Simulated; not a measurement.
## Se on W(110): change of the work function

Wanted: Δφ(θ) for Se/W(110), starting from the top site.

Main program and level: unnamed code; plane-wave DFT, PBE, built-in PAW.

## Step 1: Set-up

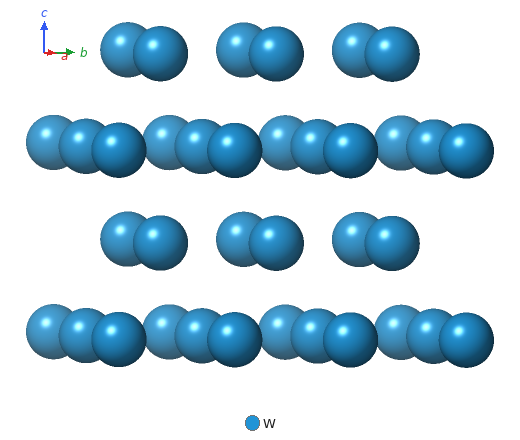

Start, viewed from the side, with the c axis up; tungsten blue. 2×3×1 cells are drawn. Some periodic images of atoms are drawn too.

The cell holds 4 atoms: 4 W. Its edges and angles: a = 2.737 Å, b = 2.737 Å, c = 24.703 Å, α = 90.0°, β = 90.0°, γ = 70.5°. Vacuum lies along c.

## Step 2: The clean slab

The bare slab comes first, as the zero from which every change is counted. The two lowest layers are held at bulk places and the upper ones relax. The dipole correction removes the false field that a one-sided slab makes across the periodic vacuum, so each face gets a flat vacuum level of its own.

The input, input.yaml:

```yaml
crystal:
  lattice:
    - [2.2344574285, -1.58, 0.0]
    - [2.2344574285, 1.58, 0.0]
    - [0.0, 0.0, 24.7033722856]
  atoms:
    - { symbol: W, position: [0.0, 0.0, 0.3643227287] }
    - { symbol: W, position: [0.5, 0.5, 0.4547742429] }
    - { symbol: W, position: [0.0, 0.0, 0.5452257571] }
    - { symbol: W, position: [0.5, 0.5, 0.6356772713] }
kpoints:
  mp_grid: { grid: [12, 12, 1] }
hamiltonian:
  xc: pbe
scf:
  occupations: { method: fermi_dirac, width: 0.1 }
  convergence: { dr2_threshold: 1.0e-08 }
efield:
  axis: 3
  dipole_correction: true
  ramp_position: 0.97
  ramp_width: 0.06
relax:
  f_tol: 0.02
  max_steps: 60
  constraints: [{ sites: [0, 1] }]
output:
  write_potential: true
  write_density: true
  volumetric_format: npy
```

Launch:

```console
dft run input.yaml --threads 4 --pin off --max-ram 6144MiB --backend cpu --events-out ev --progress --plain --runs-dir out
```

Numbers of over 12 decimals in the logs are rounded to 6 here.

Log:

```text
Engine: dft, aarch64-unknown-linux-gnu
Pseudopotentials: kind: paw
Pseudopotential: W, paw, valence charge 14, recommended cutoff 420 eV (normal), W.paw
Functional definition: PBE
  parameter kappa = 0.804
  parameter beta = 0.066725
  exchange = pbe_x(kappa = kappa, mu = beta*pi^2/3)
  correlation = pbe_c(beta = beta)
Crystal: 4 atoms, lattice volume = 174.428 Å³
Basis set: ecut = 420 eV, 3461 PW (Γ), exchange–correlation on 40×40×360 points (8 copies of the dense FFT grid, shifted against one another)
Bands: 34, of which v1, the nominal top of the filled ones, is band 28 counted from 1 (27 counted from 0)
Symmetry: 4 space group operations
k-points: 43 of 144
Non-local potential: W, projectors of the file, l = 0: 3, l = 1: 2, l = 2: 2, l = 3: 1
PAW form: soft (Blöchl's): semilocal exchange-correlation on the pseudo side does not see the compensation charge
PAW one-centre angular grid: W, 590 points (default); XC on 64 Gauss nodes
Initial density: superposition of atomic densities (neutral atoms: chi_scale 0, normalization atom), corrected by the library's trained network
Initial wavefunctions: pseudopotential atomic-orbital guess
Functional: x = pbe(κ = 0.804, μ = 0.219515), c = pbe(β = 0.066725)
SCF iter   1: F=—  HF=-41536.547941 eV  |F-HF|=—  |Δ(HF+E_count)|=         —  Δρ=9.69e-3  dr2=1.99e0  ethr=1.77e-3  p=0.000 e·Å  D=4.83e-14 V/Å  ΔV_dip=-0.00 eV  dr2_dipole=2.75e-7  V_vac-E_F(+/−)=5.06/5.06 eV  ⟨swp⟩=7.9  Hψ=15776  notcnv=0  defer=16
efield: sawtooth ramp at fractional position 0.9700 (set: `efield.ramp_position`, or a place that a band, a saddle search or an elastic batch's reference lends), width 0.0600; the density the first Hamiltonian is built on has a dipole p = 0.000 e·Å; the dipole correction subtracts the counter field D = 4.83e-14 V/Å, which shifts the + side's vacuum level by -0.00 eV against the − side's; the planar-averaged density in the ramp window peaks in size at 1.1e-5 e/Å³
automatic band count: the SCF goes on with 40 bands, as 34 were too few: the levels above may hold too much charge
preconditioner: auto → LDOS  [metal: Δε(μ)=0.044 eV  Ē_g=6.098 eV  σ=0.100 eV  W_gap=0.11  n_scr=16 (ndim 8)  ℏωp=13.8 eV  f_vac=0.562  D(μ)=3.18/eV (n_scr^D=14)  β→1.0]
SCF iter   2: F=—  HF=-41536.463454 eV  |F-HF|=—  |Δ(HF+E_count)|=   8.45e-2  Δρ=3.80e-3  dr2=1.53e-1  ethr=1.77e-3  p=-0.000 e·Å  D=-1.41e-5 V/Å  ΔV_dip=0.00 eV  dr2_dipole=9.40e-8  V_vac-E_F(+/−)=4.91/4.91 eV  ⟨swp⟩=2.0  Hψ=2409  notcnv=0  defer=46
SCF iter   3: F=—  HF=-41536.454051 eV  |F-HF|=—  |Δ(HF+E_count)|=   9.40e-3  Δρ=7.33e-4  dr2=4.77e-3  ethr=2.73e-4  p=-0.000 e·Å  D=-5.84e-6 V/Å  ΔV_dip=0.00 eV  dr2_dipole=2.39e-8  V_vac-E_F(+/−)=4.90/4.90 eV  ⟨swp⟩=1.9  Hψ=2195  notcnv=0  defer=48
SCF iter   4: F=—  HF=-41536.453645 eV  |F-HF|=—  |Δ(HF+E_count)|=   4.05e-4  Δρ=2.26e-4  dr2=2.83e-4  ethr=8.51e-6  p=-0.000 e·Å  D=-2.80e-6 V/Å  ΔV_dip=0.00 eV  dr2_dipole=3.72e-9  V_vac-E_F(+/−)=4.90/4.90 eV  ⟨swp⟩=2.2  Hψ=2210  notcnv=0  defer=48
SCF iter   5: F=—  HF=-41536.453613 eV  |F-HF|=—  |Δ(HF+E_count)|=   3.19e-5  Δρ=8.21e-5  dr2=9.88e-6  ethr=5.05e-7  p=-0.000 e·Å  D=-1.59e-6 V/Å  ΔV_dip=0.00 eV  dr2_dipole=4.22e-10  V_vac-E_F(+/−)=4.90/4.90 eV  ⟨swp⟩=2.8  Hψ=2489  notcnv=0  defer=48
SCF iter   6: F=—  HF=-41536.453677 eV  |F-HF|=—  |Δ(HF+E_count)|=   6.37e-5  Δρ=1.85e-5  dr2=1.78e-6  ethr=1.76e-8  p=-0.000 e·Å  D=-3.90e-7 V/Å  ΔV_dip=0.00 eV  dr2_dipole=1.89e-13  V_vac-E_F(+/−)=4.90/4.90 eV  ⟨swp⟩=3.0  Hψ=2817  notcnv=0  defer=46
SCF iter   7: F=—  HF=-41536.453677 eV  |F-HF|=—  |Δ(HF+E_count)|=   1.78e-7  Δρ=5.89e-6  dr2=9.96e-8  ethr=3.18e-9  p=-0.000 e·Å  D=-1.01e-7 V/Å  ΔV_dip=0.00 eV  dr2_dipole=4.45e-13  V_vac-E_F(+/−)=4.90/4.90 eV  ⟨swp⟩=2.1  Hψ=2209  notcnv=0  defer=46
SCF iter   8: F=—  HF=-41536.453677 eV  |F-HF|=—  |Δ(HF+E_count)|=   1.72e-7  Δρ=2.08e-6  dr2=1.13e-8  ethr=1.79e-11  p=-0.000 e·Å  D=-4.92e-8 V/Å  ΔV_dip=0.00 eV  dr2_dipole=1.60e-13  V_vac-E_F(+/−)=4.90/4.90 eV  ⟨swp⟩=12.3  Hψ=12544  notcnv=0
SCF iter   9: F=-41536.453677 eV  HF=-41536.453677 eV  |F-HF|=3.00e-9  |Δ(HF+E_count)|=   2.46e-9  Δρ=6.34e-7  dr2=1.01e-9  ethr=1.79e-11  p=-0.000 e·Å  D=-1.29e-8 V/Å  ΔV_dip=0.00 eV  dr2_dipole=2.00e-15  V_vac-E_F(+/−)=4.90/4.90 eV  ⟨swp⟩=10.8  Hψ=10717  notcnv=0
SCF 1 converged in 9 iterations: F = -41536.453677 eV  dr2 = 1.01e-9
  greatest PAW one-centre occupation: 1.000 electrons in one spin orbital (limit 2), on the W atom at site 0 (counted from 0), in its partial waves of l = 0
relax step   1: F+E_penalty+E_count = -41536.45367728 eV  Δ(F+E_penalty+E_count) = +0.000e0 eV  max|allowed force component| = 6.535e-1 eV/Å  Δτ_max = 0.0000 Å  (9 SCF iters, accepted)
Bands: 40, of which v1, the nominal top of the filled ones, is band 28 counted from 1 (27 counted from 0)
Initial density: handed on by an earlier stage of this run
Initial wavefunctions: those handed on with the density
iter 1 solved again at ethr=9.58e-4 eV; its pass at ethr=3.10e-3 eV (dr2=5.36e-1 eV) is discarded
SCF iter   1: F=—  HF=-41536.451066 eV  |F-HF|=—  |Δ(HF+E_count)|=         —  Δρ=7.55e-3  dr2=5.51e-1  ethr=9.58e-4  p=-0.000 e·Å  D=-4.95e-7 V/Å  ΔV_dip=0.00 eV  dr2_dipole=8.25e-2  V_vac-E_F(+/−)=4.92/4.92 eV  ⟨swp⟩=1.6  Hψ=6453  notcnv=0  defer=49
efield: sawtooth ramp at fractional position 0.9700 (set: `efield.ramp_position`, or a place that a band, a saddle search or an elastic batch's reference lends), width 0.0600; the density the first Hamiltonian is built on has a dipole p = -0.000 e·Å; the dipole correction subtracts the counter field D = -4.95e-7 V/Å, which shifts the + side's vacuum level by +0.00 eV against the − side's; the planar-averaged density in the ramp window peaks in size at 4.2e-6 e/Å³
preconditioner: auto → LDOS  [metal: Δε(μ)=0.008 eV  Ē_g=6.108 eV  σ=0.100 eV  W_gap=0.02  n_scr=16 (ndim 8)  ℏωp=13.8 eV  f_vac=0.561  D(μ)=3.03/eV (n_scr^D=12)  β→1.0]
SCF iter   2: F=—  HF=-41536.439070 eV  |F-HF|=—  |Δ(HF+E_count)|=   1.20e-2  Δρ=5.12e-3  dr2=1.98e-1  ethr=9.58e-4  p=0.007 e·Å  D=7.37e-3 V/Å  ΔV_dip=-0.18 eV  dr2_dipole=2.51e-3  V_vac-E_F(+/−)=4.72/4.90 eV  ⟨swp⟩=2.7  Hψ=2768  notcnv=0  defer=49
SCF iter   3: F=—  HF=-41536.411545 eV  |F-HF|=—  |Δ(HF+E_count)|=   2.75e-2  Δρ=1.14e-3  dr2=8.39e-3  ethr=3.53e-4  p=0.005 e·Å  D=5.11e-3 V/Å  ΔV_dip=-0.13 eV  dr2_dipole=6.86e-5  V_vac-E_F(+/−)=4.79/4.91 eV  ⟨swp⟩=2.4  Hψ=2949  notcnv=0  defer=49
[...]
SCF iter   4: F=—  HF=-41536.466251 eV  |F-HF|=—  |Δ(HF+E_count)|=   1.02e-3  Δρ=1.79e-4  dr2=1.18e-4  ethr=9.14e-6  p=0.004 e·Å  D=3.68e-3 V/Å  ΔV_dip=-0.09 eV  dr2_dipole=5.75e-7  V_vac-E_F(+/−)=4.81/4.90 eV  ⟨swp⟩=2.5  Hψ=2483  notcnv=0  defer=49
SCF iter   5: F=—  HF=-41536.466259 eV  |F-HF|=—  |Δ(HF+E_count)|=   8.38e-6  Δρ=5.43e-5  dr2=8.97e-6  ethr=2.11e-7  p=0.003 e·Å  D=3.19e-3 V/Å  ΔV_dip=-0.08 eV  dr2_dipole=8.65e-7  V_vac-E_F(+/−)=4.82/4.90 eV  ⟨swp⟩=2.2  Hψ=2723  notcnv=0  defer=49
SCF iter   6: F=—  HF=-41536.466316 eV  |F-HF|=—  |Δ(HF+E_count)|=   5.67e-5  Δρ=1.68e-5  dr2=2.41e-6  ethr=1.60e-8  p=0.003 e·Å  D=2.93e-3 V/Å  ΔV_dip=-0.07 eV  dr2_dipole=2.51e-8  V_vac-E_F(+/−)=4.83/4.90 eV  ⟨swp⟩=2.8  Hψ=3011  notcnv=0  defer=49
SCF iter   7: F=—  HF=-41536.466316 eV  |F-HF|=—  |Δ(HF+E_count)|=   9.86e-8  Δρ=6.68e-6  dr2=1.22e-7  ethr=4.30e-9  p=0.003 e·Å  D=2.81e-3 V/Å  ΔV_dip=-0.07 eV  dr2_dipole=1.62e-9  V_vac-E_F(+/−)=4.83/4.90 eV  ⟨swp⟩=2.0  Hψ=2145  notcnv=0  defer=49
SCF iter   8: F=—  HF=-41536.466316 eV  |F-HF|=—  |Δ(HF+E_count)|=   1.35e-7  Δρ=2.67e-6  dr2=2.97e-8  ethr=2.18e-10  p=0.003 e·Å  D=2.77e-3 V/Å  ΔV_dip=-0.07 eV  dr2_dipole=8.21e-10  V_vac-E_F(+/−)=4.83/4.90 eV  ⟨swp⟩=3.0  Hψ=3074  notcnv=0  defer=49
SCF iter   9: F=-41536.466316 eV  HF=-41536.466316 eV  |F-HF|=3.78e-9  |Δ(HF+E_count)|=   1.99e-8  Δρ=7.34e-7  dr2=1.32e-9  ethr=1.79e-11  p=0.003 e·Å  D=2.76e-3 V/Å  ΔV_dip=-0.07 eV  dr2_dipole=4.87e-13  V_vac-E_F(+/−)=4.83/4.90 eV  ⟨swp⟩=11.2  Hψ=11212  notcnv=0
SCF 3 converged in 9 iterations: F = -41536.466316 eV  dr2 = 1.32e-9
relax step   3: F+E_penalty+E_count = -41536.46631625 eV  Δ(F+E_penalty+E_count) = -1.264e-2 eV  max|allowed force component| = 9.000e-2 eV/Å  Δτ_max = 0.0345 Å  (9 SCF iters, accepted)
SCF iter   1: F=—  HF=-41536.467007 eV  |F-HF|=—  |Δ(HF+E_count)|=         —  Δρ=7.95e-4  dr2=4.51e-3  ethr=1.73e-4  p=0.003 e·Å  D=2.76e-3 V/Å  ΔV_dip=-0.07 eV  dr2_dipole=5.29e-4  V_vac-E_F(+/−)=4.83/4.90 eV  ⟨swp⟩=2.1  Hψ=2956  notcnv=0  defer=49
efield: sawtooth ramp at fractional position 0.9700 (set: `efield.ramp_position`, or a place that a band, a saddle search or an elastic batch's reference lends), width 0.0600; the density the first Hamiltonian is built on has a dipole p = 0.003 e·Å; the dipole correction subtracts the counter field D = 2.76e-3 V/Å, which shifts the + side's vacuum level by -0.07 eV against the − side's; the planar-averaged density in the ramp window peaks in size at 2.5e-6 e/Å³
preconditioner: auto → LDOS  [metal: Δε(μ)=0.042 eV  Ē_g=6.069 eV  σ=0.100 eV  W_gap=0.10  n_scr=16 (ndim 8)  ℏωp=13.8 eV  f_vac=0.561  D(μ)=3.08/eV (n_scr^D=14)  β→1.0]
SCF iter   2: F=—  HF=-41536.466780 eV  |F-HF|=—  |Δ(HF+E_count)|=   2.28e-4  Δρ=3.58e-4  dr2=1.22e-3  ethr=8.05e-6  p=0.002 e·Å  D=2.05e-3 V/Å  ΔV_dip=-0.05 eV  dr2_dipole=4.65e-5  V_vac-E_F(+/−)=4.85/4.90 eV  ⟨swp⟩=2.0  Hψ=2582  notcnv=0  defer=49
SCF iter   3: F=—  HF=-41536.466694 eV  |F-HF|=—  |Δ(HF+E_count)|=   8.63e-5  Δρ=1.37e-4  dr2=1.44e-4  ethr=2.17e-6  p=0.002 e·Å  D=2.31e-3 V/Å  ΔV_dip=-0.06 eV  dr2_dipole=1.26e-5  V_vac-E_F(+/−)=4.84/4.90 eV  ⟨swp⟩=2.0  Hψ=2277  notcnv=0  defer=49
SCF iter   4: F=—  HF=-41536.466671 eV  |F-HF|=—  |Δ(HF+E_count)|=   2.26e-5  Δρ=3.26e-5  dr2=6.82e-6  ethr=2.57e-7  p=0.002 e·Å  D=2.20e-3 V/Å  ΔV_dip=-0.05 eV  dr2_dipole=8.21e-7  V_vac-E_F(+/−)=4.84/4.90 eV  ⟨swp⟩=3.4  Hψ=3097  notcnv=0  defer=49
SCF iter   5: F=—  HF=-41536.466723 eV  |F-HF|=—  |Δ(HF+E_count)|=   5.19e-5  Δρ=1.10e-5  dr2=2.53e-7  ethr=1.22e-8  p=0.002 e·Å  D=2.19e-3 V/Å  ΔV_dip=-0.05 eV  dr2_dipole=5.45e-9  V_vac-E_F(+/−)=4.84/4.90 eV  ⟨swp⟩=2.5  Hψ=2375  notcnv=0  defer=49
SCF iter   6: F=—  HF=-41536.466723 eV  |F-HF|=—  |Δ(HF+E_count)|=   2.64e-7  Δρ=4.53e-6  dr2=3.51e-8  ethr=4.52e-10  p=0.002 e·Å  D=2.20e-3 V/Å  ΔV_dip=-0.05 eV  dr2_dipole=1.76e-10  V_vac-E_F(+/−)=4.84/4.90 eV  ⟨swp⟩=2.8  Hψ=3016  notcnv=0  defer=49
SCF iter   7: F=-41536.466723 eV  HF=-41536.466723 eV  |F-HF|=5.62e-9  |Δ(HF+E_count)|=   7.87e-8  Δρ=1.73e-6  dr2=9.37e-9  ethr=1.79e-11  p=0.002 e·Å  D=2.20e-3 V/Å  ΔV_dip=-0.05 eV  dr2_dipole=1.47e-12  V_vac-E_F(+/−)=4.84/4.90 eV  ⟨swp⟩=11.5  Hψ=11417  notcnv=0
SCF 4 converged in 7 iterations: F = -41536.466723 eV  dr2 = 9.37e-9
relax step   4: F+E_penalty+E_count = -41536.46672319 eV  Δ(F+E_penalty+E_count) = -4.069e-4 eV  max|allowed force component| = 1.129e-2 eV/Å  Δτ_max = 0.0139 Å  (7 SCF iters, accepted)
NSCF: frozen V_eff on 43 k-points
the band table was solved once a step of the walk had ended and its energy, with any forces and stress, was formed, with the checks that follow a solve (9077 applications of the Hamiltonian). They found nothing against the state; the energy, forces and stress were not computed again (output.eigenvalues in the input reference)
WARN: The output density's exchange-correlation potential varies sharply where the density is thin. Do not read a vacuum level from v_tot or v_xc, or from such a field of the output density. On a cell that repeats whose density bears no net charge and no dipole along the vacuum's axis use v_es (v_loc + v_h of the components); under efield.dipole_correction with no amplitude use v_es + v_field, which holds any externa [...]
SCF converged after 7 iterations
Free energy (F): -41536.466723 eV
Harris-Foulkes:  -41536.466723 eV  (|F-HF|=5.62e-9)
Internal energy: -41536.366955 eV  (E = F + TS)
E sigma→0 (E₀):  -41536.416839 eV
Entropy (-TS):   -0.099768 eV (-24.942 meV/atom)
Fermi energy:    5.203880 eV
Dipole field:    D = 0.002197 V/Å  (p = 0.002118 e·Å, saw-weighted, corrected)
Work function:   Φ+ = 4.8447 eV   Φ− = 4.8989 eV
Levels:          The Fermi level and band energies are counted from a zero that moves with the ramp; work functions are not
--- Per-component energies (eV) ---
  E_band       = -1291.057252
  E_kinetic    = 1792.505389
  E_local      = -71121.557986  (includes V_loc(G=0)·N_el)
  E_nonlocal   = 4.576205
  E_hartree    = 34741.224857
  E_xc         = -1063.352008
  E_vxc        = -949.335307  (∫ρ·V_xc dr)
  E_paw        = -34249.938996  (= ΣΔE_a)
  E_vpaw       = -499.704010  (= ΣTr[D̂ρ^β])
  E_aug_tail   = -0.000235  (compensation charges beyond the density's cutoff)
  E_efield     = 0.000002  (sawtooth field / dipole correction)
  E_vefield    = -0.001025  (∫n·V_field dr)
  E_ewald      = 28360.175817
  E_smearing   = -0.099768  (= −TS)
  E_closure    = 0.000000  (closes the sum)
  Σ components = -41536.466723   (vs F -41536.466723, Δ=0.00e0)
--- Forces (eV/Å), atoms counted from 1 ---
  atom   1  W      0.00000000     0.00000000     0.36117719
  atom   2  W      0.00000000    -0.00000000    -0.34159745
  atom   3  W      0.00000000    -0.00000000    -0.00830039
  atom   4  W      0.00000000    -0.00000000    -0.01129452
  max |Σ_I F_I| component: 1.52e-5 eV/Å
--- Band table (eV; the first three rows and the last of 43) ---
  k-point 0: bands = [... 24 lower, 3.7540, 3.7892, 3.9762, 4.5401, 4.8127, 5.7605, 6.0199, 6.9297, ... 8 higher]
  k-point 1: bands = [... 24 lower, 3.5720, 3.7614, 4.1231, 4.4811, 4.8136, 5.3411, 6.2452, 6.7515, ... 8 higher]
  k-point 2: bands = [... 24 lower, 3.3977, 3.5331, 3.9616, 4.3822, 4.9156, 5.2947, 6.6226, 6.6532, ... 8 higher]
  k-point 42: bands = [... 24 lower, 3.7933, 5.7375, 5.8442, 6.2645, 6.3571, 6.8712, 7.2505, 8.8378, ... 8 higher]
--- Relaxed structure (4 steps of the walk, 3 accepted, 0 SCFs on fresh bases) ---
  F+E_penalty+E_count = -41536.46672319 eV   max|allowed force component| = 1.129e-2 eV/Å
  atoms:
    - { symbol: W, position: [0.0, 0.0, 0.3643227287] }
    - { symbol: W, position: [0.5, 0.5, 0.4547742429] }
    - { symbol: W, position: [-6.653932873616286e-19, 6.653932873616286e-19, 0.546759] }
    - { symbol: W, position: [0.5, 0.5, 0.635499] }
```

Run time: 22 s. Hardware: 4 threads of Arm Neoverse V2, shared host; peak memory 0.58 GiB; 88 s of CPU time.

The steps of the relaxation:

| step | energy less that of the first step (eV) | largest force component (eV/Å) |
| --- | --- | --- |
| 1 | 0.0000 | 0.6535 |
| 2 | 0.0440 | 1.3654 |
| 3 | -0.0126 | 0.0900 |
| 4 | -0.0130 | 0.0113 |

Relaxation step 2 was tried and not accepted.

Forces are held to the 4 operations that the run works with; a distortion that breaks them can't arise in this run.

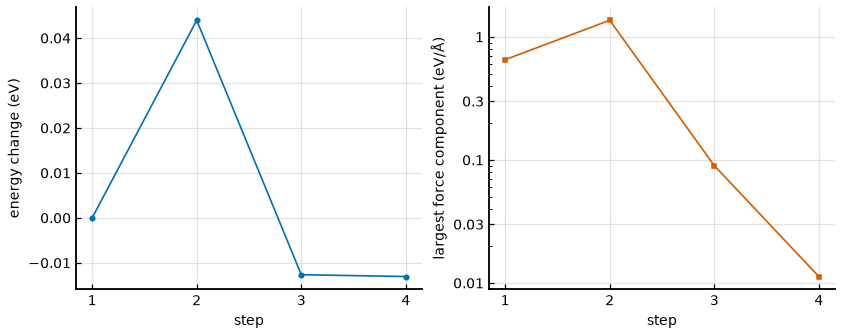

Energy and largest force along the relaxation.

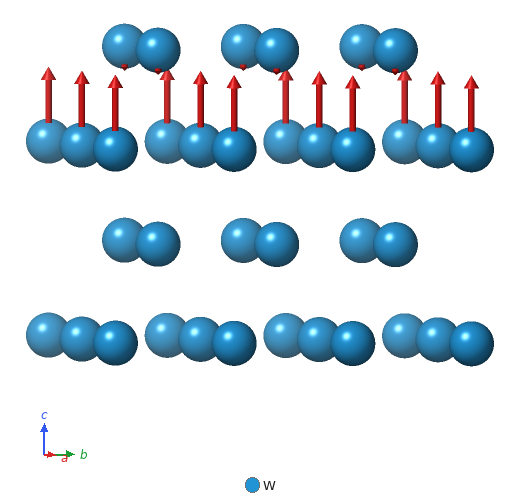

Displacements in the relaxation, exaggerated; the longest in the cell stands for 0.04 Å. 2×3×1 cells are drawn. Some periodic images of atoms are drawn too.

The atoms that moved most (Å):

| atom | dx | dy | dz | length |
| --- | --- | --- | --- | --- |
| W3 | 0.000 | 0.000 | 0.038 | 0.038 |

Final coordinates:

```xyz
4
Lattice="2.2345 -1.5800 0.0000 2.2345 1.5800 0.0000 0.0000 0.0000 24.7034" Properties=species:S:1:pos:R:3
W     0.0000    0.0000    9.0000
W     2.2345    0.0000   11.2345
W     0.0000    0.0000   13.5068
W     2.2345    0.0000   15.6990
```

This step gave:

```yaml
energy_at_zero_smearing: -41536.4168 eV
work_function_upper_face: 4.845 eV
work_function_lower_face: 4.899 eV
dipole_along_the_normal: 0.002118 e·Å
step_between_the_vacuum_levels: -0.05427 eV
```

Running mean over 2.234 Å of the planar mean; the ramp of the sawtooth is left out. Table of electron's electrostatic potential energy less the Fermi level by z:

| z (Å) | electron's electrostatic potential energy less the Fermi level (eV) |
| --- | --- |
| 4 | 4.90 |
| 6 | 4.75 |
| 8 | -5.75 |
| 10 | -12.6 |
| 12 | -12.5 |
| 14 | -13.0 |
| 16 | -11.5 |
| 18 | 4.06 |
| 20 | 4.84 |

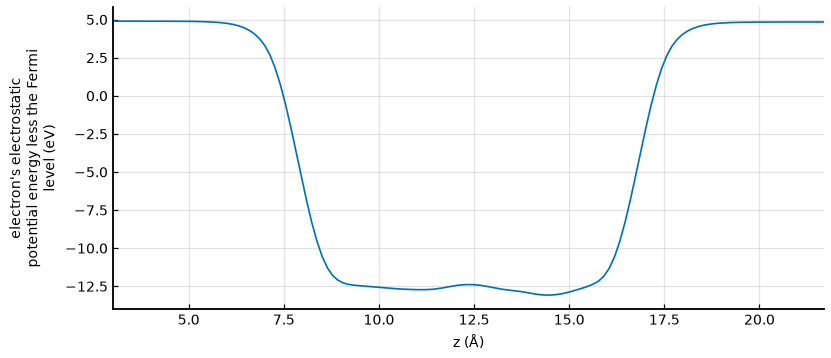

Electron's electrostatic potential energy less the Fermi level, plotted against z.

The relaxation took 4 steps and lowered the energy by 0.013 eV; the largest force on the free atoms ends at 0.011 eV/Å.

The work function of the upper face is 4.84 eV.

[end of part 1 of 5]

[Logs are printed without paths, hosts, clocks, repeated set-up lines and the standing remarks that a program may print on its own settings, such as how far it seeks lower states.]

[Hosts, paths, dates, database ids (printed as entryN), source tags and the programs' standing remarks are cut or masked in the printed files.]

[Maps of the electrostatic potential energy from the program leave out the sawtooth potential of an applied field or a dipole correction, so their vacuum need not be flat; planar profiles and work functions include it.]
